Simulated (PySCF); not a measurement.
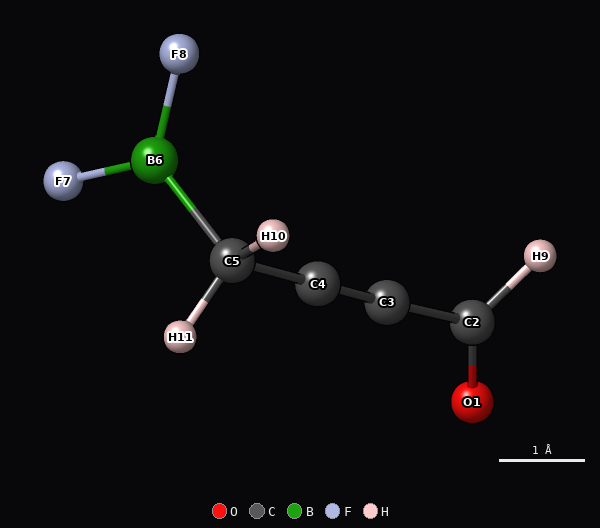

Figure 1. The structure as given in the input (ball-and-stick view, seen at a tilt; atoms are numbered from 1 in the order of the input). Bond lengths as drawn: B–C 1.58 Å, B–F 1.31 to 1.32 Å, C–C 1.22 to 1.45 Å, C–H 1.10 to 1.12 Å and C–O 1.20 Å.

# C4H3BF2O: one change and its effect

System: C4H3BF2O, SMILES O=CC#CCB(F)F.
Method of run 1: TDDFT PBE0/def2-TZVP, vertical, gas phase, core orbitals frozen in the response (PySCF 2.14.0).

The geometry comes from this level: PBE0-D3(BJ)/def2-SVP. Text and figures count atoms from 1; the logs count them from 0 in places.

### Input file, run 1
```
{"job": {"kind": "uv", "xc": "PBE0", "basis": "def2-TZVP"}, "charge": 0, "multiplicity": 1}
O      3.525023    -0.205910    -0.900131
C      2.781344    -0.135764     0.045329
C      1.346148    -0.299746    -0.030003
C      0.139252    -0.446519    -0.051783
C     -1.303796    -0.577891    -0.100886
B     -1.936693     0.860392     0.052718
F     -2.173705     1.610299    -0.999827
F     -2.239347     1.351316     1.235104
H      3.163677     0.067256     1.075610
H     -1.653458    -1.225763     0.719238
H     -1.610638    -1.022027    -1.061640
```

The first line tells a small driver script what to run in PySCF; the rest is the geometry in Å.

Command:
```bash
OMP_NUM_THREADS=1 python <driver script> task.json out
```

Hardware: 1 CPU thread, shared host.

### Output (run 1)
```
coarse grid: 10552 points
cycle   1  E = -453.5563358432  dE =  1.246e+00  |g| = 9.936e-01  |ddm| = 3.322e+00
cycle   2  E = -453.0115001658  dE =  5.448e-01  |g| = 1.954e+00  |ddm| = 2.049e+01
cycle   3  E = -453.7218773055  dE = -7.104e-01  |g| = 2.837e-01  |ddm| = 1.874e+01
cycle   4  E = -453.7371225860  dE = -1.525e-02  |g| = 9.938e-02  |ddm| = 8.779e-01
cycle   5  E = -453.7386439790  dE = -1.521e-03  |g| = 3.228e-02  |ddm| = 4.279e-01
cycle   6  E = -453.7388238825  dE = -1.799e-04  |g| = 1.565e-02  |ddm| = 4.719e-02
cycle   7  E = -453.7388807586  dE = -5.688e-05  |g| = 4.374e-03  |ddm| = 2.752e-02
cycle   8  E = -453.7388845223  dE = -3.764e-06  |g| = 9.187e-04  |ddm| = 1.394e-02
final grid: 106576 points
cycle   9  E = -453.7342949238  dE = -1.119e-04  |g| = 1.106e-02  |ddm| = 1.378e-01
cycle  10  E = -453.7342272103  dE =  6.771e-05  |g| = 2.167e-02  |ddm| = 9.280e-02
cycle  11  E = -453.7343168939  dE = -8.968e-05  |g| = 2.227e-03  |ddm| = 7.713e-02
cycle  12  E = -453.7343178148  dE = -9.209e-07  |g| = 3.933e-04  |ddm| = 8.727e-03
cycle  13  E = -453.7343178210  dE = -6.134e-09  |g| = 2.985e-04  |ddm| = 3.622e-04
cycle  14  E = -453.7343178409  dE = -1.991e-08  |g| = 7.205e-05  |ddm| = 2.123e-04
cycle  15  E = -453.7343178420  dE = -1.173e-09  |g| = 1.626e-05  |ddm| = 1.883e-04
cycle  16  E = -453.7343178421  dE = -4.934e-11  |g| = 3.577e-06  |ddm| = 2.877e-05
converged SCF energy = -453.7343178421

Static polarisability (au): isotropic 63.113, principal 43.273 49.579 96.485

Singlet excitations
state   eV       nm        f      main configurations
  1   3.8175    324.8   0.00023   H->L 0.96
  2   4.6627    265.9   0.00129   H-2->L 0.76, H-1->L 0.22
  3   5.4806    226.2   0.21394   H-1->L 0.65, H-2->L 0.20
  4   6.6783    185.7   0.00311   H-1->L+1 0.40, H-1->L+2 0.29, H-1->L+3 0.14
  5   6.8154    181.9   0.00143   H->L+1 0.77, H->L+2 0.15
  6   6.9880    177.4   0.02717   H-2->L+1 0.60, H-1->L+1 0.28
  7   7.1727    172.9   0.00157   H->L+2 0.24, H-1->L+1 0.19, H->L+3 0.16
  8   7.2280    171.5   0.00533   H->L+2 0.21, H-2->L+1 0.20, H->L+3 0.14
  9   7.7069    160.9   0.00380   H-1->L+3 0.43, H-1->L+2 0.31, H->L+3 0.09
 10   7.7485    160.0   0.00040   H->L+3 0.48, H->L+2 0.26, H-1->L+3 0.11

Triplet excitations (Tamm-Dancoff, eV): 3.2036 3.8453 4.3439 5.5110
```

For run 2 the input was changed thus:
```diff
-"basis": "def2-TZVP"
+"basis": "def2-SVP"
```

How does run 2 compare with run 1?

The total energy of run 2 is 329.3 kcal/mol higher, which measures the change of settings and not a stability. The HOMO goes from −8.03 to −7.86 eV. The LUMO goes from −2.06 to −1.90 eV. The dipole moment goes from 3.50 to 3.36 D. The lowest excitation goes from 3.82 to 3.79 eV. The strongest computed line goes from 5.48 to 8.26 eV (the strongest in each run, whichever transition that is). The SCF takes 15 iterations against 16. The basis functions go from 266 to 127.

### Output (run 2)
```
coarse grid: 10552 points
cycle   1  E = -452.9569378122  dE =  1.190e+00  |g| = 9.665e-01  |ddm| = 3.994e+00
cycle   2  E = -452.4235042583  dE =  5.334e-01  |g| = 1.884e+00  |ddm| = 4.131e+00
cycle   3  E = -453.1273969748  dE = -7.039e-01  |g| = 2.591e-01  |ddm| = 3.372e+00
cycle   4  E = -453.1408750036  dE = -1.348e-02  |g| = 9.152e-02  |ddm| = 3.397e-01
cycle   5  E = -453.1422970096  dE = -1.422e-03  |g| = 2.902e-02  |ddm| = 9.949e-02
cycle   6  E = -453.1424497094  dE = -1.527e-04  |g| = 1.434e-02  |ddm| = 3.254e-02
cycle   7  E = -453.1424991144  dE = -4.941e-05  |g| = 3.923e-03  |ddm| = 1.341e-02
cycle   8  E = -453.1425022911  dE = -3.177e-06  |g| = 8.658e-04  |ddm| = 4.555e-03
final grid: 106576 points
cycle   9  E = -453.2095303138  dE = -2.783e-05  |g| = 1.038e-02  |ddm| = 2.254e-02
cycle  10  E = -453.2094617625  dE =  6.855e-05  |g| = 2.099e-02  |ddm| = 3.283e-02
cycle  11  E = -453.2095528405  dE = -9.108e-05  |g| = 1.537e-03  |ddm| = 2.440e-02
cycle  12  E = -453.2095533818  dE = -5.413e-07  |g| = 2.146e-04  |ddm| = 1.908e-03
cycle  13  E = -453.2095533813  dE =  5.443e-10  |g| = 2.143e-04  |ddm| = 3.439e-04
cycle  14  E = -453.2095533927  dE = -1.143e-08  |g| = 3.316e-05  |ddm| = 1.893e-04
cycle  15  E = -453.2095533930  dE = -2.890e-10  |g| = 6.014e-06  |ddm| = 4.735e-05
converged SCF energy = -453.2095533930

Static polarisability (au): isotropic 54.759, principal 34.980 41.782 87.513

Singlet excitations
state   eV       nm        f      main configurations
  1   3.7873    327.4   0.00015   H->L 0.96
  2   4.7515    260.9   0.00149   H-2->L 0.79, H-1->L 0.19
  3   5.5832    222.1   0.20674   H-1->L 0.67, H-2->L 0.17, H-2->L+2 0.09
  4   6.7607    183.4   0.00268   H-1->L+2 0.46, H-1->L+1 0.38
  5   6.8377    181.3   0.00270   H->L+1 0.81, H->L+2 0.14
  6   7.1092    174.4   0.02569   H-2->L+1 0.58, H-1->L+1 0.23, H->L+2 0.10
  7   7.2243    171.6   0.00496   H->L+2 0.65, H->L+1 0.12, H-1->L+1 0.10
  8   7.3379    169.0   0.00195   H-2->L+1 0.28, H-1->L+1 0.25, H-1->L+2 0.24
  9   8.2578    150.1   0.53810   H-2->L+2 0.42, H-3->L 0.17
 10   8.5188    145.5   0.01523   H->L+3 0.68, H-1->L+3 0.16, H-2->L+3 0.13

Triplet excitations (Tamm-Dancoff, eV): 3.1391 3.8886 4.4236 5.5454
```

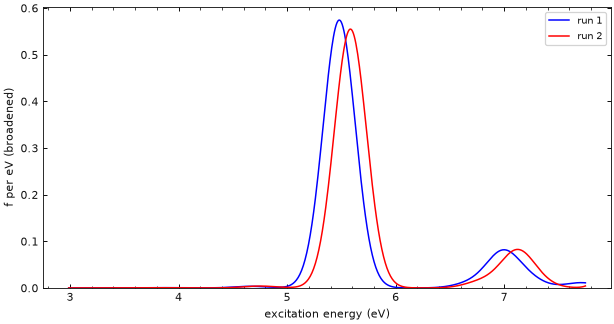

Figure 2. Absorption of the two runs from their computed states, each broadened by a Gaussian of 0.35 eV full width; the range ends where the shorter list of states ends.

### The two runs side by side

| quantity | run 1 | run 2 |
| --- | --- | --- |
| outcome | converged | converged |
| total energy (hartree) | −453.734318 | −453.209553 |
| HOMO (eV) | −8.03 | −7.86 |
| LUMO (eV) | −2.06 | −1.90 |
| dipole moment (D) | 3.50 | 3.36 |
| lowest excitation (eV) | 3.82 | 3.79 |
| SCF iterations | 16 | 15 |
| strongest computed line (eV) | 5.48 | 8.26 |
| basis functions | 266 | 127 |
| wall time (shared host) | 57 s | 18 s |

Hardware used for the timed runs behind this: one thread of Arm Neoverse V1. The machines were shared with other jobs.
